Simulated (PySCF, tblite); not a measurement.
# C₃H₉BrOSi₃: geometry, infrared bands and NMR shifts

What infrared bands and NMR shifts should C₃H₉BrOSi₃ (`C#C[Si@@H]([SiH2]Br)[SiH2]OC`) show?

The runs use tblite 0.8.0 and PySCF 2.14.0, with density-fitted response routines of our own; the level of theory stands in each step. All values are computed, except where a source is named. Atoms count from 0, in the outputs and in this text.

## (1) The starting structure

17 atoms, charge 0, multiplicity 1; geometry from: force field or distance geometry start.

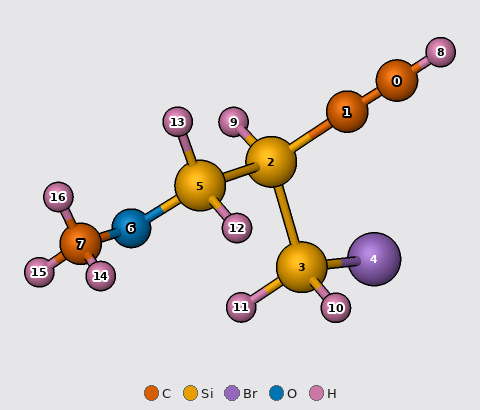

The starting geometry (carbon orange, silicon amber, bromine purple, oxygen blue, hydrogen pink), atoms numbered; sticks join atoms by distance.

## (2) Optimising the geometry with GFN2-xTB

What the job is given:

```
{"job": {"kind": "relax", "xc": "GFN2-xTB", "basis": "xTB"}, "charge": 0, "multiplicity": 1}
C      1.856400     3.514200    -0.097800
C      1.494900     2.403800    -0.373900
Si     0.974700     0.653600    -0.788800
Si     2.335600    -0.880300     0.195900
Br     4.433100    -0.617400    -0.460000
Si    -1.099000     0.202700     0.129800
O     -1.597300    -1.332700    -0.262500
C     -2.883500    -1.744800     0.165700
H      2.165900     4.506700     0.136100
H      0.934000     0.486700    -2.271500
H      2.305200    -0.748400     1.683900
H      1.925500    -2.280000    -0.135800
H     -1.046200     0.314000     1.622700
H     -2.111700     1.163300    -0.360800
H     -2.977200    -1.730500     1.256100
H     -3.047000    -2.777000    -0.166600
H     -3.670400    -1.121700    -0.282400
```

On the command line:

```sh
> OMP_NUM_THREADS=1 python probes_run.py task.json out
```

The driver reads the jobs from task.json and runs them one after another.

What it wrote:

```text
step      E/eV     max force
  0    -662.31840    0.971
  1    -662.34974    2.369
  2    -662.40262    0.445
  3    -662.41775    0.391
  4    -662.44882    0.418
  5    -662.46926    0.505
  6    -662.49759    0.495
  7    -662.52187    0.521
  8    -662.54151    0.378
  9    -662.55281    0.230
 10    -662.56128    0.236
 11    -662.57000    0.257
 12    -662.57907    0.258
 13    -662.58653    0.251
 14    -662.59232    0.249
 15    -662.59762    0.199
 16    -662.60294    0.173
 17    -662.60837    0.215
 18    -662.61354    0.256
 19    -662.61781    0.225
 20    -662.62133    0.173
 21    -662.62427    0.150
 22    -662.62674    0.148
 23    -662.62933    0.146
 24    -662.63221    0.156
 25    -662.63504    0.180
 26    -662.63749    0.183
 27    -662.63943    0.137
 28    -662.64086    0.094
 29    -662.64200    0.082
 30    -662.64307    0.113
 31    -662.64428    0.134
 32    -662.64563    0.110
 33    -662.64684    0.076
 34    -662.64764    0.062
 35    -662.64819    0.063
 36    -662.64873    0.071
 37    -662.64929    0.068
 38    -662.64983    0.061
 39    -662.65030    0.048
 40    -662.65071    0.048
 41    -662.65107    0.047
 42    -662.65140    0.060
 43    -662.65168    0.045
 44    -662.65190    0.035
 45    -662.65213    0.036
 46    -662.65245    0.068
 47    -662.65297    0.108
 48    -662.65376    0.128
 49    -662.65463    0.101
 50    -662.65532    0.079
 51    -662.65576    0.060
 52    -662.65613    0.057
 53    -662.65657    0.064
 54    -662.65699    0.048
 55    -662.65734    0.055
 56    -662.65767    0.047
 57    -662.65810    0.074
 58    -662.65861    0.074
 59    -662.65900    0.045
 60    -662.65918    0.030
 61    -662.65927    0.026
 62    -662.65936    0.035
 63    -662.65946    0.032
 64    -662.65957    0.028
 65    -662.65966    0.027
 66    -662.65974    0.022
 67    -662.65981    0.018
 68    -662.65988    0.018
 69    -662.65996    0.018
 70    -662.66002    0.020
 71    -662.66009    0.021
 72    -662.66015    0.020
 73    -662.66021    0.021
 74    -662.66029    0.023
 75    -662.66038    0.021
 76    -662.66046    0.018
 77    -662.66050    0.013
 78    -662.66053    0.011
 79    -662.66056    0.018
 80    -662.66061    0.021
 81    -662.66070    0.022
 82    -662.66078    0.027
 83    -662.66087    0.027
 84    -662.66097    0.024
 85    -662.66109    0.029
 86    -662.66121    0.029
 87    -662.66132    0.027
 88    -662.66144    0.031
 89    -662.66162    0.039
 90    -662.66194    0.074
 91    -662.66240    0.100
 92    -662.66281    0.078
 93    -662.66303    0.034
 94    -662.66313    0.027
 95    -662.66322    0.039
 96    -662.66334    0.026
 97    -662.66351    0.062
 98    -662.66369    0.032
 99    -662.66383    0.035
100    -662.66389    0.026
101    -662.66394    0.025
102    -662.66403    0.029
103    -662.66416    0.036
104    -662.66430    0.041
105    -662.66439    0.034
106    -662.66444    0.032
107    -662.66447    0.021
108    -662.66453    0.039
109    -662.66468    0.060
110    -662.66496    0.097
111    -662.66545    0.098
112    -662.66599    0.088
113    -662.66638    0.050
114    -662.66663    0.057
115    -662.66689    0.066
116    -662.66734    0.056
117    -662.66809    0.068
118    -662.66887    0.069
119    -662.66929    0.061
120    -662.66957    0.041
121    -662.66975    0.036
122    -662.66995    0.050
123    -662.67023    0.066
124    -662.67062    0.062
125    -662.67109    0.055
126    -662.67163    0.048
127    -662.67220    0.048
128    -662.67265    0.065
129    -662.67252    0.101
130    -662.67332    0.048
131    -662.67360    0.043
132    -662.67422    0.066
133    -662.67457    0.042
134    -662.67485    0.037
135    -662.67549    0.050
136    -662.67569    0.060
137    -662.67587    0.039
138    -662.67605    0.034
139    -662.67620    0.047
140    -662.67640    0.037
141    -662.67665    0.039
142    -662.67689    0.038
143    -662.67707    0.028
144    -662.67720    0.041
145    -662.67730    0.025
146    -662.67740    0.031
147    -662.67750    0.039
148    -662.67761    0.062
149    -662.67775    0.052
150    -662.67787    0.038
151    -662.67800    0.031
152    -662.67810    0.032
153    -662.67821    0.042
154    -662.67830    0.035
155    -662.67838    0.024
156    -662.67842    0.014
157    -662.67845    0.010
```

Relaxation path: (not every step is listed)

```csv
step,energy from step 0 (eV),largest force (eV/Å)
0,0.0000,0.9706
1,-0.0313,2.3689
2,-0.0842,0.4448
3,-0.0993,0.3913
4,-0.1304,0.4184
5,-0.1509,0.5047
6,-0.1792,0.4947
7,-0.2035,0.5205
8,-0.2231,0.3780
22,-0.3083,0.1485
36,-0.3303,0.0707
50,-0.3369,0.0788
64,-0.3412,0.0276
78,-0.3421,0.0112
92,-0.3444,0.0780
106,-0.3460,0.0322
120,-0.3512,0.0412
134,-0.3564,0.0374
148,-0.3592,0.0623
152,-0.3597,0.0320
153,-0.3598,0.0421
154,-0.3599,0.0347
155,-0.3600,0.0236
156,-0.3600,0.0139
157,-0.3601,0.0096
```

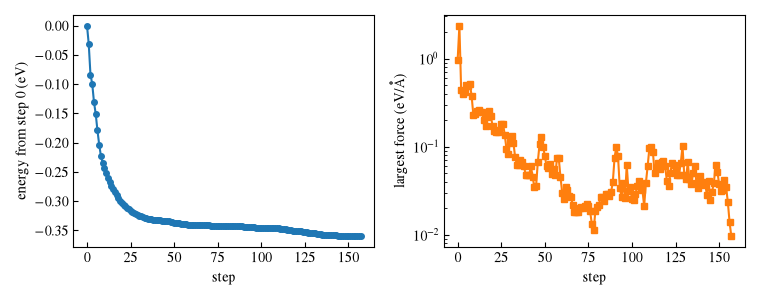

Energy and largest force along the relaxation.

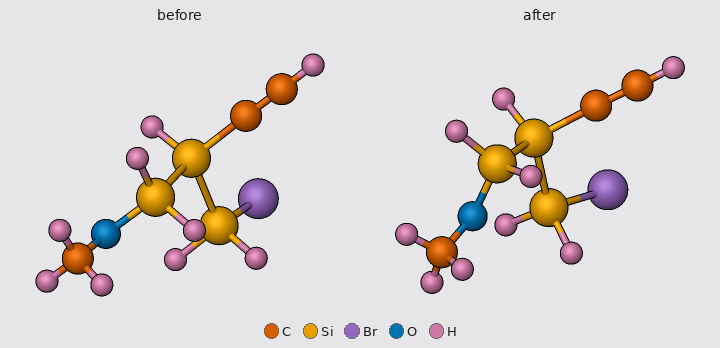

The geometry before (left) and after (right).

Close pairs (by a distance rule), those that changed most:

```csv
bond,before (Å),after (Å),change (Å)
Si2–Si3,2.275,2.330,+0.055
Si3–H11,1.496,1.463,-0.033
Si3–H10,1.494,1.462,-0.032
Si5–H12,1.498,1.469,-0.029
Si3–Br4,2.213,2.242,+0.028
Si5–O6,1.661,1.634,-0.028
O6–C7,1.417,1.393,-0.024
C1–Si2,1.872,1.852,-0.020
```

The next job starts from the end point, and lists it.

## (3) Harmonic vibrations with GFN2-xTB

What the job is given:

```
{"job": {"kind": "ir", "xc": "GFN2-xTB", "basis": "xTB"}, "charge": 0, "multiplicity": 1}
C      2.097263     3.300919     0.175200
C      1.525602     2.320929    -0.226108
Si     0.721250     0.766071    -0.830951
Si     2.001663    -1.032979    -0.087485
Br     4.199851    -0.598041    -0.152532
Si    -1.445143     0.624779    -0.087447
O     -1.401722    -0.997992     0.094496
C     -2.444620    -1.830568     0.493154
H      2.585944     4.167114     0.519198
H      0.851154     0.860001    -2.303446
H      1.827724    -1.402647     1.316281
H      1.937434    -2.264237    -0.875154
H     -1.798067     1.269916     1.183739
H     -2.509508     1.004627    -1.024905
H     -2.793678    -1.562373     1.492712
H     -2.077816    -2.857412     0.504690
H     -3.284330    -1.756077    -0.201351
```

What it wrote:

```text
mode    cm-1     km/mol
  1      10.8      1.88
  2      22.2      2.58
  3      36.2      1.23
  4      55.6      0.88
  5      86.1      0.35
  6      96.4      5.43
  7     108.7      0.76
  8     132.0      2.04
  9     145.9      2.75
 10     239.3      9.28
 11     243.7     17.51
 12     268.1     43.03
 13     347.6     10.45
 14     362.2     20.26
 15     406.5     31.82
 16     444.6     15.02
 17     507.1      6.07
 18     577.3    576.59
 19     593.2     61.74
 20     613.2     94.13
 21     624.2     43.46
 22     670.7    117.67
 23     680.3     52.38
 24     690.9    217.67
 25     712.8    451.43
 26     730.2     89.98
 27     748.4     46.58
 28     803.4    290.41
 29     847.2    275.57
 30    1126.4    175.24
 31    1136.7      6.38
 32    1151.3     31.71
 33    1422.2      0.74
 34    1488.2      4.55
 35    1492.5      1.93
 36    2089.9    198.38
 37    2173.9    419.80
 38    2192.0     25.67
 39    2214.3    211.36
 40    2242.8    372.97
 41    2265.9    157.65
 42    2957.8     36.22
 43    2969.8     52.06
 44    2996.0     26.52
 45    3353.7      0.00
```

The strongest bands and the atoms that carry them (share of the mass-weighted mode):

```csv
cm⁻¹,km/mol,atoms
577,576.6,H9 68 %
691,217.7,"H8 35 %, Si2 24 %, C0 15 %"
713,451.4,"H10 43 %, H11 37 %"
803,290.4,"H10 46 %, H11 46 %"
847,275.6,"H12 48 %, H13 47 %"
2174,419.8,"H12 48 %, H13 47 %"
2214,211.4,"H13 49 %, H12 48 %"
2243,373.0,"H11 70 %, H10 25 %"
```

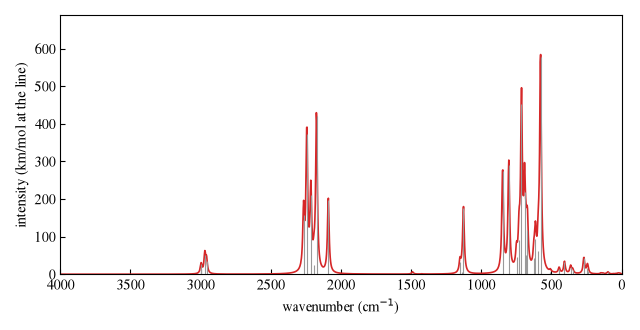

The infrared spectrum from these modes, unscaled. Lines are broadened to a width of 14 cm⁻¹ (Lorentzian).

## (4) Nuclear shieldings: PBE0/pcSseg-1

Settings changed since step 3:

```diff
@@ -1,2 +1,2 @@
-{"job": {"kind": "ir", "xc": "GFN2-xTB", "basis": "xTB"}, "charge": 0, "multiplicity": 1}
+{"job": {"kind": "nmr", "xc": "PBE0", "basis": "pcSseg-1"}, "charge": 0, "multiplicity": 1}
 C      2.097263     3.300919     0.175200
```

With the program's defaults for keys left out, this is: GIAO PBE0/pcSseg-1 NMR shielding, non-relativistic, gas phase.

What it wrote:

```text
coarse grid: 69536 points
cycle   1  E = -3636.2595492079  dE = -4.889e-01  |g| = 9.805e-01  |ddm| = 3.901e+00
cycle   2  E = -3636.1319591143  dE =  1.276e-01  |g| = 1.137e+00  |ddm| = 1.799e+00
cycle   3  E = -3636.3601359552  dE = -2.282e-01  |g| = 2.898e-01  |ddm| = 1.322e+00
cycle   4  E = -3636.3733082986  dE = -1.317e-02  |g| = 5.536e-02  |ddm| = 2.427e-01
cycle   5  E = -3636.3739958997  dE = -6.876e-04  |g| = 1.894e-02  |ddm| = 8.630e-02
cycle   6  E = -3636.3740878777  dE = -9.198e-05  |g| = 5.596e-03  |ddm| = 2.567e-02
cycle   7  E = -3636.3740916472  dE = -3.770e-06  |g| = 3.358e-03  |ddm| = 6.562e-03
cycle   8  E = -3636.3740944452  dE = -2.798e-06  |g| = 5.956e-04  |ddm| = 2.478e-03
final grid: 142032 points
cycle   9  E = -3636.3741394527  dE =  1.339e-07  |g| = 1.020e-03  |ddm| = 1.855e-03
cycle  10  E = -3636.3741386597  dE =  7.930e-07  |g| = 2.050e-03  |ddm| = 2.178e-03
cycle  11  E = -3636.3741396719  dE = -1.012e-06  |g| = 2.663e-04  |ddm| = 1.427e-03
cycle  12  E = -3636.3741396862  dE = -1.432e-08  |g| = 1.118e-05  |ddm| = 2.589e-04
cycle  13  E = -3636.3741396862  dE = -2.910e-11  |g| = 3.619e-06  |ddm| = 1.810e-05
converged SCF energy = -3636.3741396862

GIAO shielding tensors (ppm)
atom      isotropic    diamagn.    paramagn.     s11        s22        s33       span
  0 C       77.798     260.167    -182.370     -8.561     -3.619    245.574    254.135
  1 C      105.686     261.382    -155.697     13.039     14.109    289.909    276.870
  2 Si     446.541     881.165    -434.623    413.125    457.191    469.308     56.183
  3 Si     381.336     876.924    -495.587    314.618    387.167    442.223    127.604
  4 Br    2849.672    3123.014    -273.342   2745.944   2839.251   2963.822    217.878
  5 Si     365.927     880.966    -515.038    306.873    326.583    464.326    157.452
  6 O      344.662     403.322     -58.660    299.095    361.296    373.594     74.499
  7 C      130.224     239.045    -108.822    101.264    102.789    186.618     85.353
  8 H       29.679      33.173      -3.494     24.193     24.886     39.959     15.766
  9 H       27.010      28.476      -1.467     24.136     25.013     31.880      7.744
 10 H       26.259      28.888      -2.630     20.571     25.905     32.301     11.730
 11 H       26.261      28.168      -1.907     20.587     26.028     32.167     11.580
 12 H       26.452      30.032      -3.580     23.619     25.007     30.730      7.111
 13 H       26.473      29.368      -2.896     23.421     24.800     31.197      7.776
 14 H       28.205      27.364       0.841     24.261     25.504     34.850     10.589
 15 H       27.885      27.620       0.265     23.129     25.945     34.580     11.451
 16 H       28.223      26.686       1.537     24.097     25.527     35.046     10.950
```

Run time: 1.7 min. Hardware: 1 thread of Arm Neoverse V1, shared host; peak memory 1 GiB.

The references, computed at this level on geometries of the same kind, shield at (ppm): ¹H TMS 31.72, ¹³C TMS 186.9, ²⁹Si TMS 349.2, ¹⁷O H2O 336.1, ⁷⁹Br HBr 2622. Their shielding less the atom's gives the shift. The references are single molecules in the gas phase, so shifts against H2O, NH3, PH3, H3PO4 or CFCl3 are not on the usual liquid scales and can be off by tens of ppm. Atoms listed in one row are averaged.

```csv
atoms,environment,σ (ppm),δ (ppm),δ scaled to CDCl3
C0,terminal alkyne carbon,77.8,109.1,104.6
C1,alkyne carbon,105.7,81.2,77.4
C7,methyl carbon bonded to O,130.2,56.7,53.4
H10,"hydrogen on a silicon bonded to Br, Si",26.26,5.46,–
H11,"hydrogen on a silicon bonded to Br, Si",26.26,5.46,–
H12,"hydrogen on a silicon bonded to O, Si",26.45,5.26,–
H13,"hydrogen on a silicon bonded to O, Si",26.47,5.24,–
H9,"hydrogen on a silicon bonded to C, 2 Si",27.01,4.71,–
"H14, H15, H16",hydrogen on a methyl carbon bonded to O,28.10,3.61,3.51
H8,hydrogen on a terminal alkyne carbon,29.68,2.04,2.03
Si5,"silicon bonded to O, Si, 2 H",365.9,-16.8,–
Si3,"silicon bonded to Br, Si, 2 H",381.3,-32.2,–
Si2,"silicon bonded to C, 2 Si, H",446.5,-97.4,–
Br4,bromine bonded to Si,2850,-228,–
O6,"oxygen bonded to C, Si",344.7,-8.6,–
```

The scaled column applies a straight-line fit of computed shieldings to shifts measured in CDCl3, with any fitted terms for Cl, Br or S neighbours (root-mean-square error 0.16 ppm for H, 1.9 ppm for C).

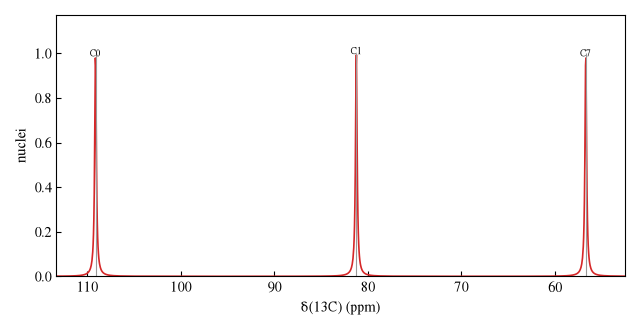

¹³C lines at the computed shifts, without couplings. Lines are broadened to a width of 0.21 ppm (Lorentzian).

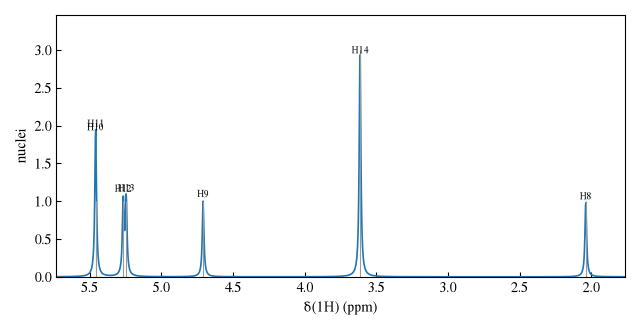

¹H lines at the computed shifts, without couplings. Lines are broadened to a width of 0.01 ppm (Lorentzian).

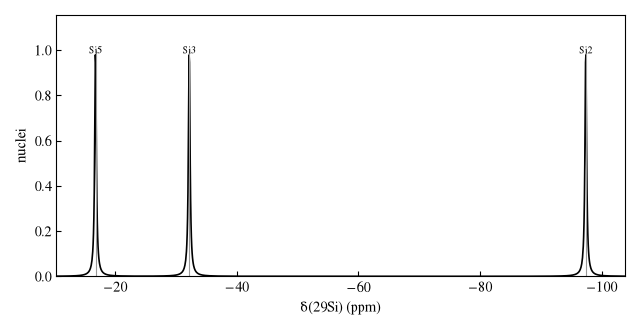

²⁹Si lines at the computed shifts, without couplings. Lines are broadened to a width of 0.32 ppm (Lorentzian).

The run also stored atomic charges by several schemes (e):

```csv
atoms,Mulliken,IAO,Hirshfeld,ESP fit
C0,-0.21,-0.19,-0.08,-0.35
C1,-0.16,-0.31,-0.16,-0.13
Si2,0.12,0.33,0.20,0.19
Si3,0.51,0.46,0.24,0.09
Br4,-0.37,-0.27,-0.13,-0.15
Si5,0.65,0.74,0.32,0.41
O6,-0.66,-0.65,-0.22,-0.22
C7,0.00,-0.20,-0.03,-0.31
```

Mulliken charges:

C0 -0.21; C1 -0.16; Si2 0.12; Si3 0.51; Br4 -0.37; Si5 0.65; O6 -0.66; C7 0.00; H8 0.06; H9 0.01; H10 -0.05; H11 -0.05; H12 -0.09; H13 -0.09; H14 0.10; H15 0.12; H16 0.10

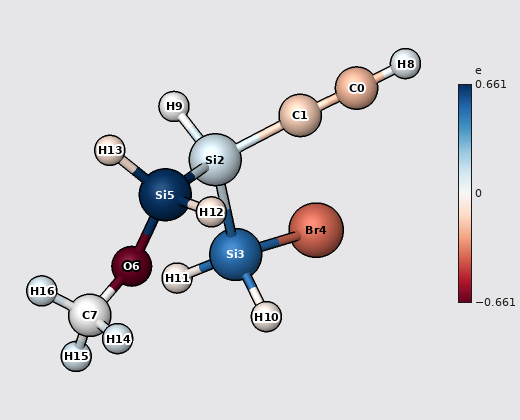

Mulliken charges, as colours on the atoms.

Mayer bond orders: C0–C1 2.58, C1–Si2 0.87, Si2–Si3 0.86, Si3–Br4 0.90, Si2–Si5 0.87, Si5–O6 0.94, O6–C7 0.89.

The fields below are evaluated on a grid from the run's orbitals.

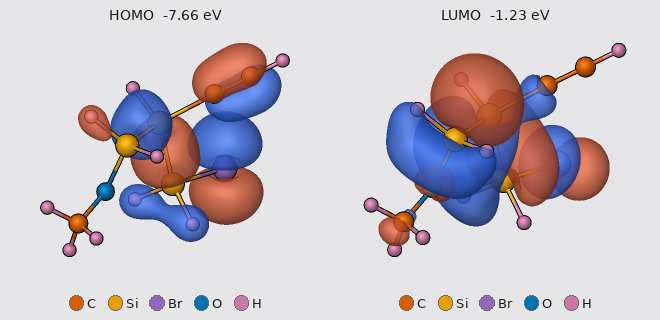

Frontier orbitals at PBE0/pcSseg-1; each surface holds 70 % of the orbital's density, blue and red mark the sign.

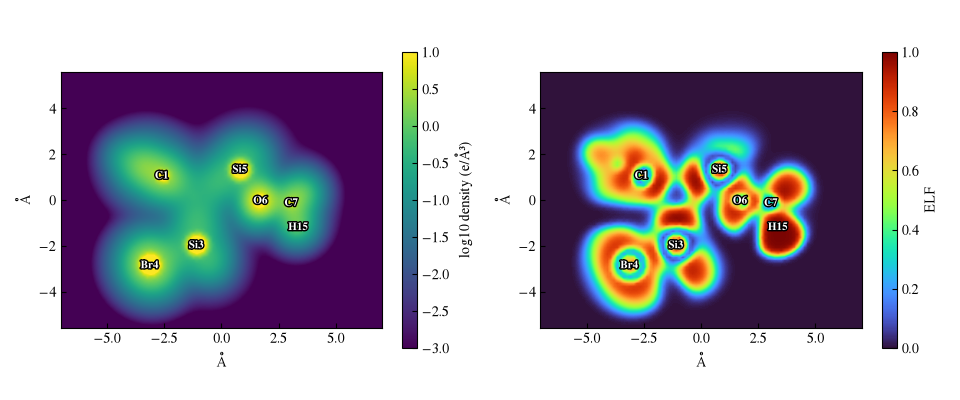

Density (left) and ELF (right) in a plane through or near 7 of the atoms.

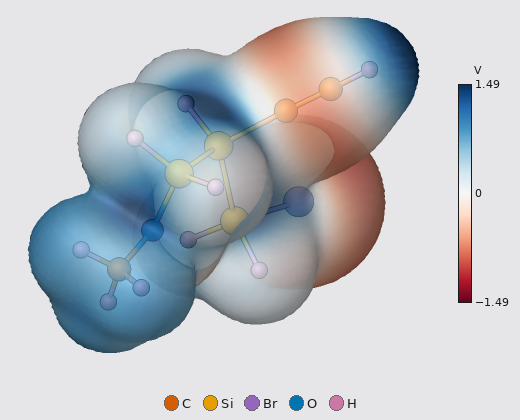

Electrostatic potential on the surface of density 0.002 e/bohr³; red is low, blue high. It runs from -0.98 V near Br4 to 1.49 V near H8.

## (5) Outcome

```
                                                              quantity                                         value
                             strongest single infrared mode (GFN2-xTB)                          577 cm⁻¹, 577 km/mol
                                          zero-point energy (GFN2-xTB)                                 64.4 kcal/mol
                                ¹³C shifts against TMS (PBE0/pcSseg-1)                         109.1, 81.2, 56.7 ppm
¹H shifts against TMS (PBE0/pcSseg-1, means over atoms taken as alike)  5.46, 5.46, 5.26, 5.24, 4.71, 3.61, 2.04 ppm
                               ²⁹Si shifts against TMS (PBE0/pcSseg-1)                       -16.8, -32.2, -97.4 ppm
                               ⁷⁹Br shifts against HBr (PBE0/pcSseg-1)                                      -228 ppm
                                ¹⁷O shifts against H2O (PBE0/pcSseg-1)                                      -8.6 ppm
                                 surface potential, least and greatest                            -0.98 V and 1.49 V
```

In words: The optimisation took 157 steps and gained 0.360 eV; among the close pairs (by a distance rule), Si2–Si3 changed most, from 2.275 to 2.330 Å. All 45 modes are real, so the xTB geometry is a minimum. The strongest single mode, at 577 cm⁻¹, moves mainly H9. GFN2-xTB is a fitted tight-binding method: band positions and strengths are rough. Its intensities can rank the bands wrongly. At PBE0/pcSseg-1: Shielding is most anisotropic at C1 (span 277 ppm, paramagnetic term -156 ppm). At PBE0/pcSseg-1, counted by nearest atom on the grid, the HOMO lies on Br4 39 %; Si2 13 %, the LUMO on Si2, Si3, Si5 about 16 % each; Br4 12 %. Spin-orbit coupling is left out, which matters for shieldings and couplings at and beside the heavy atoms.
